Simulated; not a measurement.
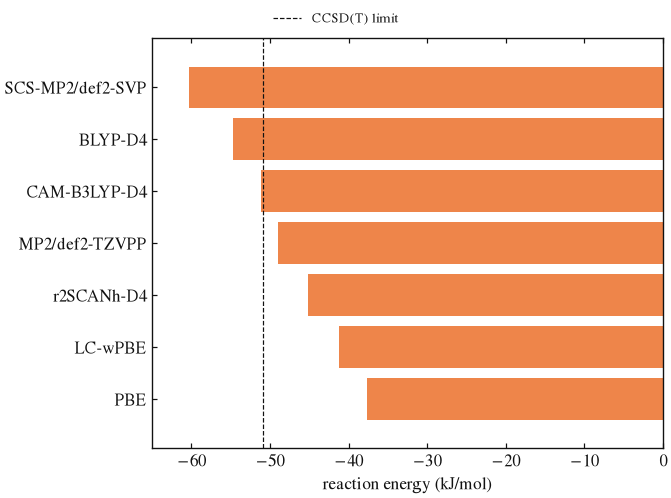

Electronic reaction energy of CH₆BIn (C[BH][InH2]) + C₂H₆O (CCO) → C₂H₇InO (CC[O][InH2]) + CH₅B (BC) (SMILES in brackets) at several levels (functionals in def2-TZVPP unless a basis is named), isolated molecules at PBE0-D4 triple-zeta geometries, minima by their frequencies, no zero-point or thermal terms. The line is frozen-core CCSD(T) at the basis limit (MP2 extrapolated from triple and quadruple zeta, plus CCSD(T) less MP2 in a smaller set). No dispersion term is added to LC-wPBE and PBE. The distance of SCS-MP2/def2-SVP and MP2/def2-TZVPP to the limit includes basis error. Core potentials past Kr. The limit lies 5.9 kJ/mol from CCSD(T)/def2-TZVPP, so the line itself is uncertain by a part of that.

Q: Which level comes closest to the line (CCSD(T) limit), and which misses most?

A: Closest CAM-B3LYP-D4 (−51.2 kJ/mol), against −50.9 kJ/mol; farthest PBE (−37.6 kJ/mol).

Q: Give the values.

A:
```tsv
level	kJ/mol	less CCSD(T) limit
SCS-MP2/def2-SVP	−60.3	−9.3
BLYP-D4	−54.7	−3.8
CAM-B3LYP-D4	−51.2	−0.2
MP2/def2-TZVPP	−49.0	1.9
r2SCANh-D4	−45.2	5.7
LC-wPBE	−41.2	9.7
PBE	−37.6	13.3
CCSD(T) limit	−50.9	0.0
```

Note: outer-core shells are correlated without core-valence functions, which makes the correlated values less sure; spin-orbit coupling is left out, and with In it can shift these values; one conformer of each flexible molecule.
